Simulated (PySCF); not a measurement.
## NMR shielding calculation, with input and output: C6H3F5N (charge +1)

- system: C6H3F5N, charge +1
- method: GIAO HF/pcSseg-2 NMR shielding, non-relativistic, gas phase (PySCF 2.14.0)

The geometry comes from this level: PBE0-D3(BJ)/def2-SVP. Figures and captions count atoms from 1; the log counts them from 0 in places.

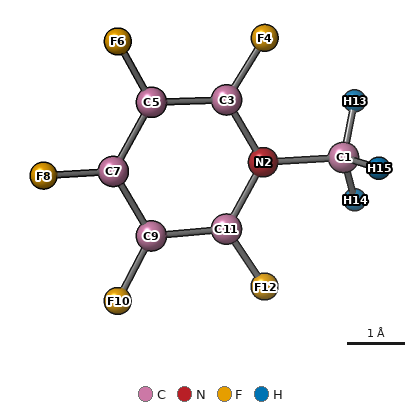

Fig. 1: The input geometry (ball-and-stick view, seen at a tilt; atoms are numbered from 1 in the order of the input). Bond lengths as drawn: C–C 1.39 to 1.40 Å, C–F 1.29 to 1.30 Å, C–H 1.09 to 1.10 Å and C–N 1.35 to 1.48 Å.

Input file
```
{"job": {"kind": "nmr", "xc": "HF", "basis": "pcSseg-2", "pop": false}, "charge": 1, "multiplicity": 1}
C     -2.849419    -0.196440     0.120664
N     -1.374765    -0.091403     0.070414
C     -0.786798     1.124809     0.003761
F     -1.566084     2.154684     0.001147
C      0.591006     1.263336    -0.062229
F      1.127410     2.445691    -0.120370
C      1.381475     0.107328    -0.067800
F      2.666118     0.203444    -0.136444
C      0.768723    -1.150567    -0.001063
F      1.473005    -2.243282    -0.003393
C     -0.615178    -1.210941     0.067017
F     -1.236918    -2.341347     0.127421
H     -3.244546     0.688433     0.628783
H     -3.116454    -1.099834     0.677146
H     -3.241905    -0.251861    -0.904024
```

The first line tells a small driver script what to run in PySCF; the rest is the geometry in Å.

Machine: 8 threads of Intel Xeon @ 2.50GHz (Skylake/Cascade Lake), 189 GiB of memory available, shared host.

The program's output
```
final grid: 152376 points
cycle   1  E = -780.1657865758  dE =  4.194e+00  |g| = 1.346e+00  |ddm| = 3.465e+00
cycle   2  E = -780.4319209684  dE = -2.661e-01  |g| = 8.910e-01  |ddm| = 1.715e+00
cycle   3  E = -780.5662391247  dE = -1.343e-01  |g| = 1.554e-01  |ddm| = 4.907e-01
cycle   4  E = -780.5707132977  dE = -4.474e-03  |g| = 3.477e-02  |ddm| = 1.265e-01
cycle   5  E = -780.5711293428  dE = -4.160e-04  |g| = 7.767e-03  |ddm| = 4.709e-02
cycle   6  E = -780.5711593443  dE = -3.000e-05  |g| = 4.577e-03  |ddm| = 9.331e-03
cycle   7  E = -780.5711670875  dE = -7.743e-06  |g| = 1.379e-03  |ddm| = 4.209e-03
cycle   8  E = -780.5711688437  dE = -1.756e-06  |g| = 5.267e-04  |ddm| = 2.464e-03
cycle   9  E = -780.5711691408  dE = -2.971e-07  |g| = 2.808e-04  |ddm| = 9.612e-04
cycle  10  E = -780.5711692169  dE = -7.616e-08  |g| = 1.038e-04  |ddm| = 5.544e-04
cycle  11  E = -780.5711692294  dE = -1.250e-08  |g| = 3.450e-05  |ddm| = 2.551e-04
cycle  12  E = -780.5711692302  dE = -7.583e-10  |g| = 1.206e-05  |ddm| = 6.030e-05
converged SCF energy = -780.5711692302

GIAO shielding tensors (ppm)
atom      isotropic    diamagn.    paramagn.     s11        s22        s33       span
  0 C      157.419     232.956     -75.537    135.578    149.114    187.565     51.987
  1 N       84.244     331.965    -247.722    -10.999     61.579    202.151    213.149
  2 C       33.152     258.356    -225.204    -47.554     38.814    108.196    155.750
  3 F      310.661     464.392    -153.731    222.157    285.896    423.931    201.774
  4 C       52.622     254.606    -201.984      7.486     30.773    119.606    112.119
  5 F      386.072     462.862     -76.790    315.682    360.467    482.066    166.384
  6 C       19.132     254.855    -235.723    -60.892      2.800    115.488    176.380
  7 F      309.729     462.446    -152.717    201.968    232.689    494.530    292.562
  8 C       52.639     254.620    -201.981      7.832     30.522    119.563    111.731
  9 F      386.056     462.877     -76.821    315.989    360.258    481.921    165.932
 10 C       33.125     258.353    -225.227    -47.457     38.658    108.174    155.631
 11 F      310.725     464.424    -153.699    222.086    286.066    424.023    201.936
 12 H       27.054      25.710       1.344     21.038     27.188     32.936     11.898
 13 H       27.056      25.716       1.340     21.047     27.177     32.944     11.897
 14 H       27.686      25.126       2.560     23.888     24.008     35.160     11.272
```

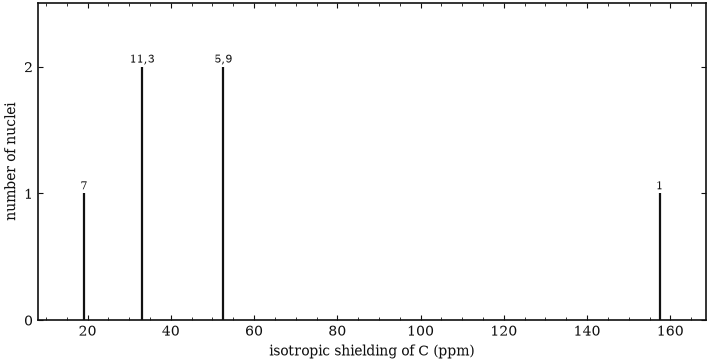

Fig. 2: Isotropic shieldings of the carbon nuclei in this fixed geometry, labelled by atom number; shielding grows to the right, so chemical shift grows to the left. The least shielded is C7 (19.1 ppm), the most shielded C1 (157.4 ppm).

Results in brief

```json
{"quantity": "outcome", "value": "converged"}
{"quantity": "total energy", "value": "−780.571169 hartree"}
{"quantity": "HOMO", "value": "−15.55 eV"}
{"quantity": "LUMO", "value": "−3.78 eV"}
{"quantity": "isotropic shielding, C", "value": "19.1 to 157.4 ppm"}
{"quantity": "isotropic shielding, N", "value": "84.2 ppm"}
{"quantity": "isotropic shielding, F", "value": "309.7 to 386.1 ppm"}
{"quantity": "isotropic shielding, H", "value": "27.1 to 27.7 ppm"}
{"quantity": "wall time", "value": "5.7 min (CPU time 8.2 min)"}
{"quantity": "peak memory", "value": "5.8 GiB"}
```
